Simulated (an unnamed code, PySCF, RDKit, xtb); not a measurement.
# Solving C2H2Cl, step by step, part 2 of 2

Task: start from the formula C2H2Cl (odd number of electrons), draw up candidate structures, narrow them down in stages, and characterise the one that lies lowest at 298.15 K.

xtb, the unnamed code and PySCF; isolated molecules.

**12. Density, orbitals and dipole (PBE0/def2-TZVPD)**

File input.yaml:

```yaml
crystal:
  periodic: [false, false, false]
  atoms:
    - {symbol: C, position_ang: [0.688182, 0.427985, 0.916196]}
    - {symbol: C, position_ang: [0.222660, -0.308781, -0.059230]}
    - {symbol: Cl, position_ang: [0.371088, -1.902052, -0.513486]}
    - {symbol: H, position_ang: [1.343237, 0.019267, 1.683661]}
    - {symbol: H, position_ang: [0.424734, 1.477660, 0.978060]}
basis:
  gaussian:
    orbitals: def2-TZVPD
magnetization:
  spin_polarized: true
  initial_magnetization: 1
hamiltonian:
  xc: pbe0
output: {forces: true, orbitals: {seedname: orbitals}}
```

Started as:

```bash
$ dft run input.yaml --threads 2 --pin off --max-ram 4350MiB --events-out events.jsonl --progress --plain --runs-dir runs
```

Log (excerpt; [...] marks lines left out):

```text
Warning: RAYON_NUM_THREADS=2 ignored (pool sized by the plan → 2); use --threads N
Functional definition: PBE0
  name "PBE0"
[...]
758 factors; their error is unknown
[...]
mean field -14620.82203235 eV, -537.3052993397 hartree, gradient 4.0e-5 eV, S^2 0.763965; 0 other end points of the search recorded, 0 dependent functions left out
[...]
reference -14620.82207013 eV, -537.3053007280 hartree; 16, 15 occupied and 122, 123 virtual orbitals, 758 factors
Total energy: -14620.82207013 eV, -537.3053007280 hartree
Atom 0 at     0.688182     0.427985     0.916196 Å, force     0.000313     0.005509     0.002519 eV/Å
Atom 1 at     0.222660    -0.308781    -0.059230 Å, force     0.001115    -0.005318    -0.000582 eV/Å
Atom 2 at     0.371088    -1.902052    -0.513486 Å, force    -0.001556    -0.000995    -0.002632 eV/Å
Atom 3 at     1.343237     0.019267     1.683661 Å, force     0.002113    -0.002960     0.001867 eV/Å
Atom 4 at     0.424734     1.477660     0.978060 Å, force    -0.001984     0.003764    -0.001172 eV/Å
Dipole moment:     0.081317     0.076316     0.148447 e Å
```

It took 2.5 s on 2 threads of Intel Xeon Platinum 8375C at 2.90GHz (Ice Lake), shared host.

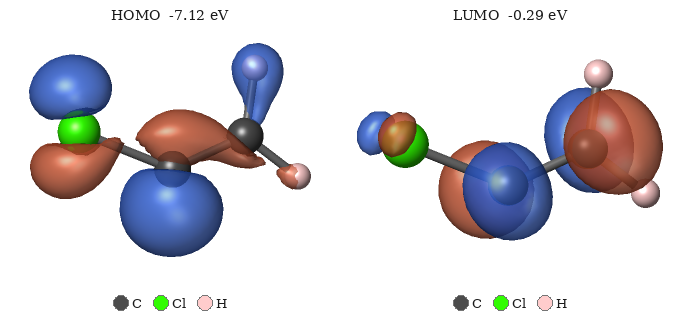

Frontier orbitals of this run (spin up), surfaces at ±0.2 Å^-3/2.

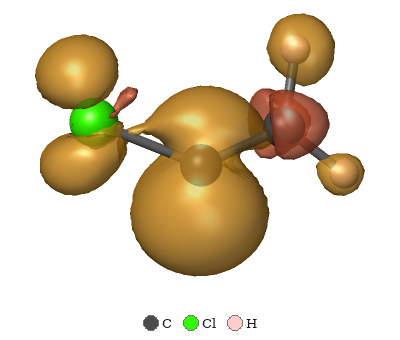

Spin density, surfaces at ±0.03 e/Å³.

**13. Frequencies after a tight-binding relaxation (GFN2-xTB)**

File start.xyz:

```xyz
5
c484
C      0.688182     0.427985     0.916196
C      0.222660    -0.308781    -0.059230
Cl     0.371088    -1.902052    -0.513486
H      1.343237     0.019267     1.683661
H      0.424734     1.477660     0.978060
```

Started as:

```bash
$ xtb start.xyz --gfn 2 --ohess tight --uhf 1
```

Log (excerpt; [...] marks lines left out):

```text
* xtb version 6.7.1
[...]
          :  # basis functions                  20          :
[...]
          :  # electrons                        17          :
[...]
          :  Hamiltonian                  GFN2-xTB          :
[...]
          :  net charge                          0          :
          :  unpaired electrons                  1          :
[...]
   *** convergence criteria satisfied after 12 iterations ***
[...]
   *** GEOMETRY OPTIMIZATION CONVERGED AFTER 6 ITERATIONS ***
[...]
   *** convergence criteria satisfied after 3 iterations ***
[...]
         ::                     SUMMARY                     ::
         :::::::::::::::::::::::::::::::::::::::::::::::::::::
         :: total energy              -9.726589857333 Eh    ::
         :: gradient norm              0.000503928513 Eh/a0 ::
         :: HOMO-LUMO gap              3.378688173358 eV    ::
         ::.................................................::
         :: SCC energy                -9.832100029059 Eh    ::
         :: -> isotropic ES            0.001470873267 Eh    ::
         :: -> anisotropic ES          0.000262581921 Eh    ::
         :: -> anisotropic XC          0.003874491822 Eh    ::
         :: -> dispersion             -0.001987677317 Eh    ::
         :: repulsion energy           0.105510171726 Eh    ::
         :: add. restraining           0.000000000000 Eh    ::
         :: total charge              -0.000000000000 e     ::
         :::::::::::::::::::::::::::::::::::::::::::::::::::::
[...]
         9        1.0000           -0.3336338              -9.0786 (HOMO)
        10                         -0.2094690              -5.6999 (LUMO)
[...]
     #   Z          covCN         q      C6AA      α(0)
     1   6 C        2.853    -0.102    30.570     9.062
     2   6 C        1.874     0.012    30.812     8.966
     3  17 Cl       0.915    -0.058   100.940    15.370
     4   1 H        0.925     0.073     2.055     2.242
     5   1 H        0.926     0.075     2.034     2.230
[...]
          | TOTAL ENERGY               -9.726589857347 Eh   |
          | TOTAL ENTHALPY             -9.693698960877 Eh   |
          | TOTAL FREE ENERGY          -9.723556952037 Eh   |
          | GRADIENT NORM               0.000503914002 Eh/α |
[...]
```

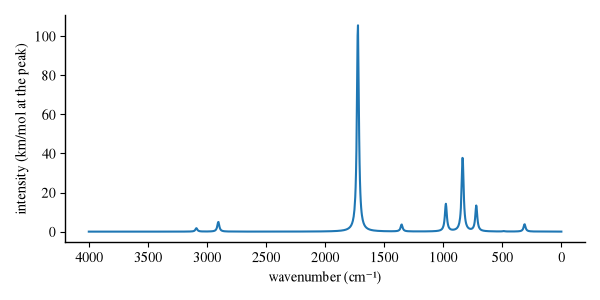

Harmonic infrared spectrum, unscaled, lines broadened by 10 cm⁻¹.

**14. Electronic excitations (TD-CAM-B3LYP/def2-SVPD)**

File input.py:

```python
# C=[C]Cl
from pyscf import gto, dft, tdscf

mol = gto.Mole()
mol.atom = [
    ('C', (0.688182, 0.427985, 0.916196)),
    ('C', (0.222660, -0.308781, -0.059230)),
    ('Cl', (0.371088, -1.902052, -0.513486)),
    ('H', (1.343237, 0.019267, 1.683661)),
    ('H', (0.424734, 1.477660, 0.978060)),
]
mol.charge = 0
mol.verbose = 3
mol.basis = 'def2-svpd'
mol.max_memory = 3100
mol.spin = 1
mol.build()

ks = dft.UKS(mol, xc='cam-b3lyp')
ks = ks.density_fit(auxbasis='def2-universal-jkfit')
ks.max_cycle = 100
ks.grids.level = 2
ks.kernel()
if not ks.converged:
    ks = ks.newton().run(ks.mo_coeff, ks.mo_occ)

etot = ks.e_tot
print('E = %.10f Eh' % etot)

td = ks.TDA()
td.nstates = 5
td.kernel()
td.analyze()
roots = td.e * 27.211386
osc = td.oscillator_strength()
print('state   eV      nm      f')
for i, (w, f) in enumerate(zip(roots, osc), 1):
    print('%3d %9.4f %8.1f %9.5f' % (i, w, 1239.842 / w, f))
```

Started as:

```bash
$ OMP_NUM_THREADS=2 python input.py
```

Log:

```text
WARN: HOMO -0.183809331321591 >= LUMO -0.18380933132159

converged SCF energy = -537.279795815557  <S^2> = 0.76297825  2S+1 = 2.0129364
E = -537.2797958156 Eh
Excitation energies (eV)
[2.87240669 4.55041777 4.7946626  5.79064615 6.27730002]

** Excitation energies and oscillator strengths **
state   eV      nm      f
  1    2.8724    431.6   0.00099
  2    4.5504    272.5   0.00053
  3    4.7947    258.6   0.00094
  4    5.7906    214.1   0.01984
  5    6.2773    197.5   0.03031
```

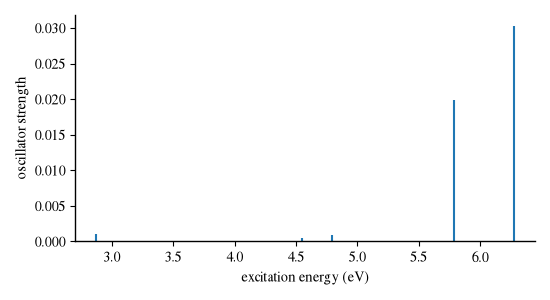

Vertical excitations as sticks.

The roots found:

```
excited state  energy (eV)  strength
            1        2.872    0.0010
            2        4.550    0.0005
            3        4.795    0.0009
            4        5.791    0.0198
            5        6.277    0.0303
```

**15. The cation at the same geometry (PBE0/def2-TZVPD)**

File input.yaml:

```yaml
crystal:
  periodic: [false, false, false]
  atoms:
    - symbol: C
      position_ang: [0.688182, 0.427985, 0.916196]
    - symbol: C
      position_ang: [0.222660, -0.308781, -0.059230]
    - symbol: Cl
      position_ang: [0.371088, -1.902052, -0.513486]
    - symbol: H
      position_ang: [1.343237, 0.019267, 1.683661]
    - symbol: H
      position_ang: [0.424734, 1.477660, 0.978060]
basis:
  gaussian:
    orbitals: def2-TZVPD
total_charge: 1
hamiltonian:
  xc: pbe0
```

Started as:

```bash
$ dft run input.yaml --threads 2 --pin off --max-ram 4350MiB --events-out events.jsonl --progress --plain --runs-dir runs
```

Log:

```text
Warning: RAYON_NUM_THREADS=2 ignored (pool sized by the plan → 2); use --threads N
[... 2 set-up lines as earlier in the session ...]
  parameter a = 0.25
  parameter kappa = 0.804
  parameter beta = 0.06672455060314922
  exchange = (1 - a)*pbe_x(kappa = kappa, mu = beta*pi^2/3) + a*exact_x
  correlation = pbe_c(beta = beta)
758 factors; their error is unknown
mean field evaluation 1: about -14601.6244 eV, gradient 6.4e1 eV
mean field evaluation 2: about -14588.2444 eV, gradient 8.8e1 eV
mean field evaluation 4: about -14611.1192 eV, gradient 8.3e0 eV
mean field evaluation 8: about -14611.2916 eV, gradient 1.7e-1 eV
mean field evaluation 16: about -14611.3184 eV, gradient 1.4e-4 eV
mean field -14611.31841367 eV, -536.9560477951 hartree, gradient 2.3e-5 eV, S^2 0.000000; 0 other end points of the search recorded, 0 dependent functions left out
reference -14611.31844060 eV, -536.9560487848 hartree; 15, 15 occupied and 123, 123 virtual orbitals, 758 factors
Total energy: -14611.31844060 eV, -536.9560487848 hartree
```

Wall time 1.2 s (2 threads of Intel Xeon Platinum 8375C at 2.90GHz (Ice Lake), shared host).

Difference from the parent: 9.50 eV. Only this spin of the product was run; a higher spin can lie lower.

**16. The anion at the same geometry (PBE0/def2-TZVPD)**

File input.yaml:

```yaml
crystal:
  periodic: [false, false, false]
  atoms:
    - {symbol: C, position_ang: [0.688182, 0.427985, 0.916196]}
    - {symbol: C, position_ang: [0.222660, -0.308781, -0.059230]}
    - {symbol: Cl, position_ang: [0.371088, -1.902052, -0.513486]}
    - {symbol: H, position_ang: [1.343237, 0.019267, 1.683661]}
    - {symbol: H, position_ang: [0.424734, 1.477660, 0.978060]}
basis:
  gaussian: {orbitals: def2-TZVPD}
total_charge: -1
magnetization: {spin_polarized: false}
hamiltonian: {xc: pbe0}
scf: {lower_state_search: off}
```

Started as:

```bash
$ dft run input.yaml --threads 2 --pin off --max-ram 4350MiB --events-out events.jsonl --progress --plain --runs-dir runs
```

Log (excerpt; [...] marks lines left out):

```text
Warning: RAYON_NUM_THREADS=2 ignored (pool sized by the plan → 2); use --threads N
[... 2 set-up lines as earlier in the session ...]
[...]
758 factors; their error is unknown
[...]
mean field -14621.45156012 eV, -537.3284340585 hartree, gradient 2.2e-6 eV, S^2 0.000000; 0 other end points of the search recorded, 0 dependent functions left out
reference -14621.45158947 eV, -537.3284351373 hartree; 16, 16 occupied and 122, 122 virtual orbitals, 758 factors
Total energy: -14621.45158947 eV, -537.3284351373 hartree
Checks for a lower state left out: stability, starts, cluster_reference, orbital_swaps, neighbouring_geometries, increment
```

It took 0.87 s on 2 threads of Intel Xeon Platinum 8375C at 2.90GHz (Ice Lake), shared host.

Parent less the species with the added electron: 0.63 eV.

**17. The quartet at the same geometry (PBE0/def2-TZVPD)**

Changes to input.yaml since step 16:

```diff
@@ -9,6 +9,9 @@
 basis:
-  gaussian: {orbitals: def2-TZVPD}
-total_charge: -1
-magnetization: {spin_polarized: false}
-hamiltonian: {xc: pbe0}
-scf: {lower_state_search: off}
+  gaussian:
+    orbitals: def2-TZVPD
+total_charge: 0
+hamiltonian:
+  xc: {name: PBE0}
+magnetization:
+  spin_polarized: true
+  initial_magnetization: 3
```

Started as:

```bash
$ dft run input.yaml --threads 2 --pin off --max-ram 4350MiB --events-out events.jsonl --progress --plain --runs-dir runs
```

Log (excerpt; [...] marks lines left out):

```text
Warning: RAYON_NUM_THREADS=2 ignored (pool sized by the plan → 2); use --threads N
[... 7 set-up lines as earlier in the session ...]
758 factors; their error is unknown
mean field evaluation 1: about -14602.3183 eV, gradient 5.0e1 eV
mean field evaluation 2: about -14558.0078 eV, gradient 9.7e1 eV
mean field evaluation 4: about -14616.4821 eV, gradient 5.8e0 eV
mean field evaluation 8: about -14616.6772 eV, gradient 1.7e-1 eV
mean field evaluation 16: about -14616.7037 eV, gradient 2.8e-4 eV
mean field -14616.70370465 eV, -537.1539535884 hartree, gradient 6.6e-5 eV, S^2 3.761094; 0 other end points of the search recorded, 0 dependent functions left out
reference -14616.70374711 eV, -537.1539551486 hartree; 17, 14 occupied and 121, 124 virtual orbitals, 758 factors
Total energy: -14616.70374711 eV, -537.1539551486 hartree
```

Wall time 1.9 s (2 threads of Intel Xeon Platinum 8375C at 2.90GHz (Ice Lake), shared host).

It lies 4.12 eV above the doublet.

**18. Stability of the SCF solution (PBE0/def2-SVP)**

Changes to start.xyz since step 13:

```diff
@@ -1,3 +1,3 @@
 5
-c484
+C2H2Cl
 C      0.688182     0.427985     0.916196
```

File input.py:

```python
# C=[C]Cl
from pyscf import gto, dft

system = gto.Mole()
system.atom = 'start.xyz'
system.spin = 1
system.verbose = 3
system.basis = 'def2-svp'
system.max_memory = 3100
system.build()

mf = dft.UKS(system)
mf.xc = 'pbe0'
mf = mf.density_fit(auxbasis='def2-universal-jkfit')
mf.grids.level = 3
mf.max_cycle = 100
mf.kernel()
if not mf.converged:
    mf = mf.newton().run(mf.mo_coeff, mf.mo_occ)

energy = mf.e_tot
print('Final energy', energy)
mo_i, mo_e, stable_i, stable_e = mf.stability(internal=True, external=True, return_status=True)
print('stable: internal', stable_i, 'external', stable_e)
```

Started as:

```bash
$ OMP_NUM_THREADS=2 python input.py
```

Log:

```text
WARN: HOMO -0.194620226623696 >= LUMO -0.194620226623696

converged SCF energy = -537.058086882327  <S^2> = 0.76389879  2S+1 = 2.0138508
Final energy -537.0580868823266
<class 'pyscf.df.df_jk.DFUKS'> wavefunction is stable in the internal stability analysis
<class 'pyscf.df.df_jk.DFUKS'> wavefunction is stable in the real -> complex stability analysis
<class 'pyscf.df.df_jk.DFUKS'> wavefunction has an UHF/UKS -> GHF/GKS instability
stable: internal True external False
```

The stability test raises a flag; for an open shell a flag towards a general spinor solution can be the free rotation of the spin.

**19. Results**

What follows sums up all 2 parts.

| quantity | value |
| --- | --- |
| lowest structure found | C=[C]Cl, doublet, Cs |
| next finalist | [CH]=CCl, doublet, 3.5 kcal/mol higher in G |
| share at equilibrium, among the finalists | 99.7 % |
| funnel | 8 starts, 6 minima at GFN2-xTB, 3 screening runs, 2 relaxed, 2 ranked |
| harmonic wavenumbers, lowest and highest (PBE0-D4/def2-TZVP) | 354 and 3223 cm⁻¹ |
| rotational constants, same geometry | 3.764, 0.1942, 0.1847 cm⁻¹ |
| dipole moment (PBE0/def2-TZVPD) | 0.89 D |
| HOMO energy (highest over α and β) (PBE0/def2-TZVPD) | -7.12 eV |
| LUMO energy (lowest over α and β) (PBE0/def2-TZVPD) | -2.43 eV |
| lowest excitation (TD-CAM-B3LYP/def2-SVPD) | 2.87 eV (f = 0.001) |
| strongest of the states computed, same level | 6.28 eV (f = 0.030) |
| vertical ionisation energy (to the singlet cation) | 9.50 eV |
| vertical electron affinity | 0.63 eV |
| vertical quartet less doublet | +4.12 eV |

**Reading.** The search ends on `C=[C]Cl`. The margin, 3.5 kcal/mol, is modest. GFN2-xTB, HF/STO-3G, r2SCAN-D4/def2-SVP, PBE0-D4/def2-TZVP, HF/def2-TZVP and MP2/def2-TZVP already put its bonding pattern lowest among the structures in one piece. The stability test raises a flag; for an open shell a flag towards a general spinor solution can be the free rotation of the spin. The search is not exhaustive (a finite list of starts, one conformer a finalist), so a lower isomer can't be ruled out.
